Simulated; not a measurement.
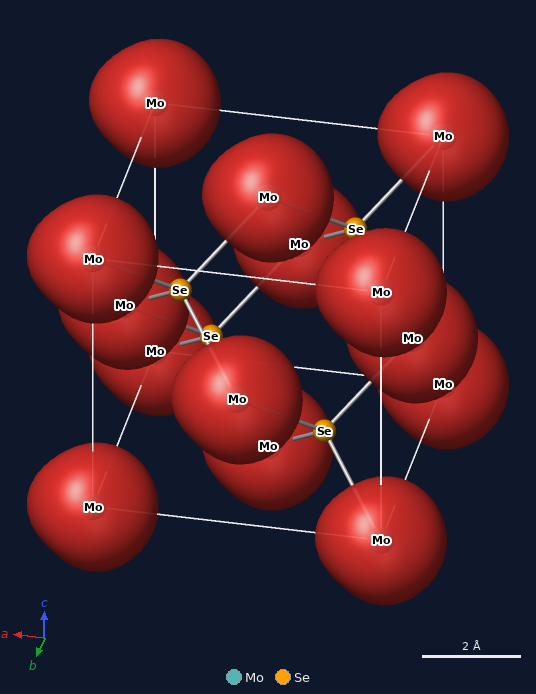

Figure. MoSe. Isosurface of the magnetisation density (up minus down) at +0.1 e/Å³ (red), seen at an oblique angle. Sticks mark near contacts.

Space group F-43m; started from the zinc blende prototype, which need not be the ambient phase; computed pressure about 5 GPa in this cell; Hubbard U of 4.38 eV on Mo d only; spin-polarised.

All numbers below come from an electronic-structure code, DFT PBE+U, scalar-relativistic, plane waves, PAW.

In a PAW calculation such maps are meaningful between the atoms, not at the nuclei.

```
CELL_PARAMETERS angstrom
6.07567 0.00000 0.00000
0.00000 0.00000 -6.07567
0.00000 6.07567 0.00000
ATOMIC_POSITIONS crystal
Mo 0.50000 0.50000 0.00000
Mo 0.00000 0.50000 0.50000
Mo 0.00000 0.00000 0.00000
Mo 0.50000 0.00000 0.50000
Se 0.25000 0.75000 0.25000
Se 0.75000 0.75000 0.75000
Se 0.75000 0.25000 0.25000
Se 0.25000 0.25000 0.75000
```

Q: Where is the spin, and how is it ordered?

A: The largest spin moments sit on Mo: +3.1 μB (×4) in one cell of 8 atoms, with smaller moments on other sites: Se (up to −0.24 μB): parallel main moments, as they must be, since the calculation's own cell holds one magnetic site. The cell of the calculation (2 atoms) carries 4.0 μB of net spin moment.

Timing: a run of the PBE+U single point behind this (2 atoms in its input) took 13 s of wall time on one thread of Intel Xeon 6975P-C (Granite Rapids), with a peak memory of 0.54 GiB. Launch command: `dft run input.yaml --threads 1 --pin off --max-ram 2560MiB --backend cpu --events-out ev --progress --plain --runs-dir out`. The host was shared with other jobs. The program was a development build.
